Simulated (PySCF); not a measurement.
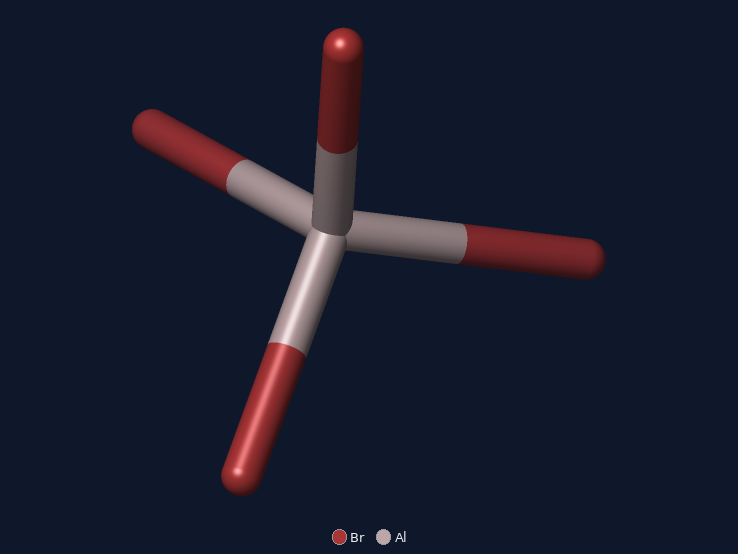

State: charge −1, singlet. The geometry was computed by an optimisation with PBE0-D3(BJ)/def2-SVP. No frequency run is at hand to confirm it as a minimum. Properties computed with CAM-B3LYP/def2-SVPD, gas phase (PySCF 2.14.0).

What does the calculation give?

The species is AlBr₄⁻ (`[Br][Al-]([Br])([Br])[Br]`).
- HOMO energy (Kohn–Sham orbital): −5.36 eV
- mean static polarisability: 121.0 bohr³

The TDDFT CAM-B3LYP/def2-SVPD run behind this (5 atoms in its input) took 4.8 min of wall time on one thread (processor not recorded).
